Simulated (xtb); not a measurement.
Energy and gradient calculation of Si₂H₅SF

The run: energy and gradient calculation of Si₂H₅SF. Method and program: GFN2-xTB, GBSA solvent dmso (xtb 6.7.1 later snapshot).

The geometry was optimised with GFN2-xTB.

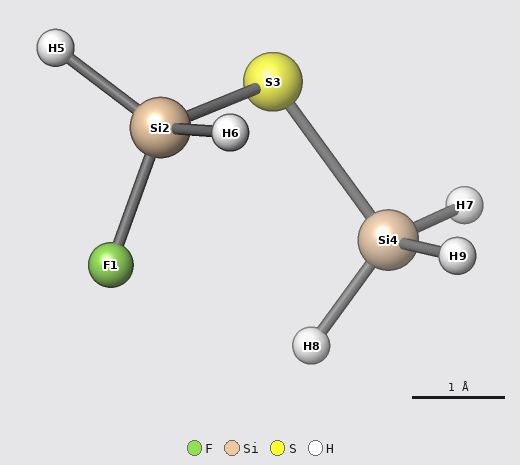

*The structure (ball-and-stick view, seen at a tilt; atoms are numbered from 1 in the order of the input).*

Bond lengths as drawn: F–Si 1.61 Å, H–Si 1.44 to 1.46 Å and S–Si 2.13 to 2.16 Å.

### Input file (mol.xyz)
```
9
start
F     -1.12530200     0.69430300    -1.62376400
Si     0.06728600     1.45085500    -0.85238200
S      1.38092300    -0.00337100    -0.01227000
Si     0.04349500    -1.42551200     0.90411900
H      0.82813100     2.16525500    -1.84879200
H     -0.61273400     2.21327400     0.17505000
H      0.96781300    -2.38609500     1.47925400
H     -0.80905900    -1.99282900    -0.13013000
H     -0.74054400    -0.71586900     1.90892500
```

### File input.inp
```
$gbsa
   gbsagrid=extreme
$end
```

Machine: 1 thread of Arm Neoverse V2, 24 GiB of memory available, shared host.

Launch command:
```bash
xtb mol.xyz --gbsa dmso -c 0 --uhf 0 --gfn2 --grad -I input.inp > xtb.out 2> xtb.err
```

### What the program printed
```
* xtb version 6.7.1
   ID    Z sym.   atoms
    1    9 F      1
    2   14 Si     2, 4
    3   16 S      3
    4    1 H      5-9

           -------------------------------------------------
          |                Calculation Setup                |
           -------------------------------------------------

          program call               : xtb mol.xyz --gbsa dmso -c 0 --uhf 0 --gfn2 --grad -I input.inp
          coordinate file            : mol.xyz
          omp threads                :                     1

           -------------------------------------------------
          |                 G F N 2 - x T B                 |
           -------------------------------------------------

      * Hamiltonian:
        H0-scaling (s, p, d)           1.850000    2.230000    2.230000
        zeta-weighting                 0.500000
      * Dispersion:
        s8                             2.700000
        a1                             0.520000
        a2                             5.000000
        s9                             5.000000
      * Repulsion:
        kExp                           1.500000    1.000000
        rExp                           1.000000
      * Coulomb:
        alpha                          2.000000
        third order                    shell-resolved
        anisotropic                    true
        a3                             3.000000
        a5                             4.000000
        cn-shift                       1.200000
        cn-exp                         4.000000
        max-rad                        5.000000

      * Solvation model:               GBSA
        Solvent                        dmso
        Parameter file                 internal GFN2-xTB/GBSA
        Dielectric constant                4.6680E+01
        Reference state                gsolv [1 M gas/solution]
        Free energy shift                  5.1617E-03 Eh       3.2390E+00 kcal/mol
        Temperature                        2.9815E+02 K
        Density                            1.1000E+00 kg/L
        Solvent mass                       7.8130E+01 g/mol
        Interaction kernel             Still
        Born radius scaling (c1)           1.6395E+00
        Born radii integrator          GBOBC
        Born offset                        2.2292E-03 a0       4.2127E-03 AA
        H-bond correction              true
        Ion screening                  false
        Surface tension                    1.0000E-05 Eh       1.5569E+01 dyn/cm
        Grid points                              5810 per atom

          ...................................................
          :                      SETUP                      :
          :.................................................:
          :  # basis functions                  39          :
          :  # atomic orbitals                  36          :
          :  # shells                           16          :
          :  # electrons                        26          :
          :  max. iterations                   250          :
          :  Hamiltonian                  GFN2-xTB          :
          :  restarted?                      false          :
          :  GBSA solvation                   true          :
          :  PC potential                    false          :
          :  electronic temp.          300.0000000     K    :
          :  accuracy                    1.0000000          :
          :  -> integral cutoff          0.2500000E+02      :
          :  -> integral neglect         0.1000000E-07      :
          :  -> SCF convergence          0.1000000E-05 Eh   :
          :  -> wf. convergence          0.1000000E-03 e    :
          :  Broyden damping             0.4000000          :
          :  net charge                          0          :
          :  unpaired electrons                  0          :
          ...................................................

 iter      E             dE          RMSdq      gap      omega  full diag
   1    -14.0245534 -0.140246E+02  0.996E+00    6.08       0.0  T
   2    -14.1833001 -0.158747E+00  0.344E+00    4.32       1.0  T
   3    -14.1877548 -0.445473E-02  0.238E+00    4.58       1.0  T
   4    -14.1900731 -0.231832E-02  0.107E+00    4.41       1.0  T
   5    -14.1905972 -0.524087E-03  0.720E-01    4.52       1.0  T
   6    -14.1908290 -0.231790E-03  0.222E-01    4.55       1.0  T
   7    -14.1908803 -0.513205E-04  0.106E-01    4.48       1.0  T
   8    -14.1909215 -0.411072E-04  0.274E-02    4.51       1.2  T
   9    -14.1909217 -0.217289E-06  0.142E-02    4.50       2.4  T
  10    -14.1909222 -0.489484E-06  0.421E-03    4.50       7.9  T
  11    -14.1909222 -0.468929E-07  0.111E-03    4.50      30.1  T
  12    -14.1909222 -0.762387E-09  0.677E-04    4.50      49.3  T
  13    -14.1909222  0.559019E-09  0.735E-04    4.50      45.3  T

   *** convergence criteria satisfied after 13 iterations ***

         #    Occupation            Energy/Eh            Energy/eV
      -------------------------------------------------------------
         1        2.0000           -0.8725723             -23.7439
       ...           ...                  ...                  ...
         7        2.0000           -0.5290005             -14.3948
         8        2.0000           -0.4659450             -12.6790
         9        2.0000           -0.4614248             -12.5560
        10        2.0000           -0.4593699             -12.5001
        11        2.0000           -0.4354817             -11.8501
        12        2.0000           -0.4204731             -11.4417
        13        2.0000           -0.3892497             -10.5920 (HOMO)
        14                         -0.2238369              -6.0909 (LUMO)
        15                         -0.2159844              -5.8772
        16                         -0.2122581              -5.7758
        17                         -0.2070563              -5.6343
        18                         -0.1918418              -5.2203
       ...                                ...                  ...
        36                          0.9081561              24.7122
      -------------------------------------------------------------
                  HL-Gap            0.1654128 Eh            4.5011 eV
             Fermi-level           -0.3065433 Eh           -8.3415 eV

 SCC (total)                   0 d,  0 h,  0 min,  0.006 sec
 SCC setup                      ...        0 min,  0.001 sec ( 15.270%)
 Dispersion                     ...        0 min,  0.000 sec (  0.386%)
 classical contributions        ...        0 min,  0.000 sec (  0.094%)
 integral evaluation            ...        0 min,  0.001 sec ( 11.511%)
 iterations                     ...        0 min,  0.003 sec ( 52.404%)
 molecular gradient             ...        0 min,  0.001 sec ( 19.451%)
 printout                       ...        0 min,  0.000 sec (  0.714%)

         :::::::::::::::::::::::::::::::::::::::::::::::::::::
         ::                     SUMMARY                     ::
         :::::::::::::::::::::::::::::::::::::::::::::::::::::
         :: total energy             -14.111798133552 Eh    ::
         :: w/o Gsasa/hb/shift       -14.109243041733 Eh    ::
         :: gradient norm              0.004504140112 Eh/a0 ::
         :: HOMO-LUMO gap              4.501111288963 eV    ::
         ::.................................................::
         :: SCC energy               -14.190918556150 Eh    ::
         :: -> isotropic ES            0.050656262569 Eh    ::
         :: -> anisotropic ES          0.000445579411 Eh    ::
         :: -> anisotropic XC          0.000361646739 Eh    ::
         :: -> dispersion             -0.006413874994 Eh    ::
         :: -> Gsolv                  -0.003665052950 Eh    ::
         ::    -> Gelec               -0.001109961131 Eh    ::
         ::    -> Gsasa               -0.006913206556 Eh    ::
         ::    -> Ghb                 -0.000803623408 Eh    ::
         ::    -> Gshift               0.005161738145 Eh    ::
         :: repulsion energy           0.079120422598 Eh    ::
         :: add. restraining           0.000000000000 Eh    ::
         :: total charge              -0.000000000000 e     ::
         :::::::::::::::::::::::::::::::::::::::::::::::::::::

           -------------------------------------------------
          |                Property Printout                |
           -------------------------------------------------

    * Orbital Energies and Occupations

         #    Occupation            Energy/Eh            Energy/eV
      -------------------------------------------------------------
         1        2.0000           -0.8725723             -23.7439
         2        2.0000           -0.7610732             -20.7099
         3        2.0000           -0.7089374             -19.2912
         4        2.0000           -0.6603632             -17.9694
         5        2.0000           -0.5370491             -14.6138
         6        2.0000           -0.5354857             -14.5713
         7        2.0000           -0.5290005             -14.3948
         8        2.0000           -0.4659450             -12.6790
         9        2.0000           -0.4614248             -12.5560
        10        2.0000           -0.4593699             -12.5001
        11        2.0000           -0.4354817             -11.8501
        12        2.0000           -0.4204731             -11.4417
        13        2.0000           -0.3892497             -10.5920 (HOMO)
        14                         -0.2238369              -6.0909 (LUMO)
        15                         -0.2159844              -5.8772
        16                         -0.2122581              -5.7758
        17                         -0.2070563              -5.6343
        18                         -0.1918418              -5.2203
        19                         -0.1605813              -4.3696
        20                         -0.1217112              -3.3119
        21                         -0.0990779              -2.6960
        22                         -0.0828820              -2.2553
        23                         -0.0590139              -1.6058
        24                         -0.0337813              -0.9192
       ...                                ...                  ...
        36                          0.9081561              24.7122
      -------------------------------------------------------------
                  HL-Gap            0.1654128 Eh            4.5011 eV
             Fermi-level           -0.3065433 Eh           -8.3415 eV

     #   Z          covCN         q      C6AA      α(0)
     1   9          0.705    -0.280    12.106     4.108
     2  14          3.437     0.568   102.106    19.736
     3  16          1.750    -0.474   162.260    21.441
     4  14          3.646     0.501    97.536    18.937
     5   1          0.923    -0.049     4.066     3.153
     6   1          0.922    -0.052     4.154     3.187
     7   1          0.921    -0.068     4.563     3.341
     8   1          0.920    -0.073     4.695     3.389
     9   1          0.920    -0.072     4.681     3.384

 Mol. C6AA /au·bohr⁶  :       2143.341045
 Mol. C8AA /au·bohr⁸  :      94185.365479
 Mol. α(0) /au        :         80.676339

Wiberg/Mayer (AO) data.
largest (>0.10) Wiberg bond orders for each atom

 ---------------------------------------------------------------------------
     #   Z sym  total        # sym  WBO       # sym  WBO       # sym  WBO
 ---------------------------------------------------------------------------
     1   9      1.181 --     2      1.084
     2  14      3.886 --     1      1.084     3      0.985     5      0.886
                             6      0.882
     3  16      2.104 --     2      0.985     4      0.904
     4  14      3.636 --     3      0.904     7      0.897     9      0.894
                             8      0.894
     5   1      0.997 --     2      0.886
     6   1      0.997 --     2      0.882
     7   1      0.995 --     4      0.897
     8   1      0.995 --     4      0.894
     9   1      0.995 --     4      0.894
 ---------------------------------------------------------------------------

Topologies differ in total number of bonds
Writing topology from bond orders to xtbtopo.mol

molecular dipole:
                 x           y           z       tot (Debye)
 q only:       -0.456       0.101       0.532
   full:       -0.665       0.180       0.447       2.087
molecular quadrupole (traceless):
                xx          xy          yy          xz          yz          zz
 q only:       -5.887       1.234       6.629      -2.350      -2.872      -0.742
  q+dip:       -7.277       0.423       6.412      -3.232      -1.420       0.866
   full:       -7.578       0.964       7.525      -2.880      -2.994       0.053

           -------------------------------------------------
          | TOTAL ENERGY              -14.111798133552 Eh   |
          | GRADIENT NORM               0.004504140112 Eh/α |
          | HOMO-LUMO GAP               4.501111288963 eV   |
           -------------------------------------------------

------------------------------------------------------------------------
------------------------------------------------------------------------
 total:
 *  cpu-time:     0 d,  0 h,  0 min,  0.012 sec
 * ratio c/w:     1.000 speedup
 SCF:
 *  cpu-time:     0 d,  0 h,  0 min,  0.006 sec
 * ratio c/w:     1.000 speedup
```

### Standard error
```
normal termination of xtb
```

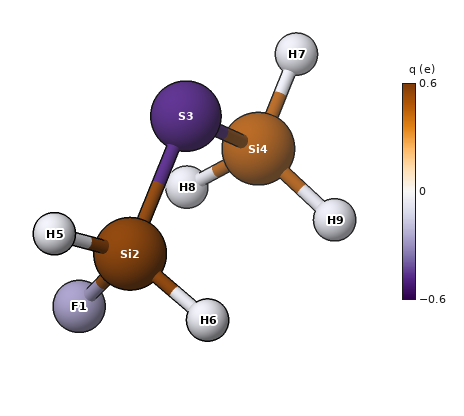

*Mulliken charges, as the colour of each atom (ball-and-stick view, seen at a tilt; atoms are numbered from 1 in the order of the input).*

By element: F −0.28, Si +0.50 to +0.57, S −0.47 and H −0.07 to −0.05 e.

### Key numbers

```json
{"quantity": "outcome", "value": "converged"}
{"quantity": "electrons treated", "value": "26"}
{"quantity": "total energy", "value": "−14.111798 hartree"}
{"quantity": "dispersion energy", "value": "−0.006414 hartree"}
{"quantity": "solvation energy", "value": "−0.003665 hartree"}
{"quantity": "basis functions", "value": "39"}
{"quantity": "largest force", "value": "0.137 eV/Å"}
{"quantity": "HOMO", "value": "−10.59 eV"}
{"quantity": "LUMO", "value": "−6.09 eV"}
{"quantity": "dipole moment", "value": "2.09 D"}
{"quantity": "peak memory", "value": "0.078 GiB"}
```
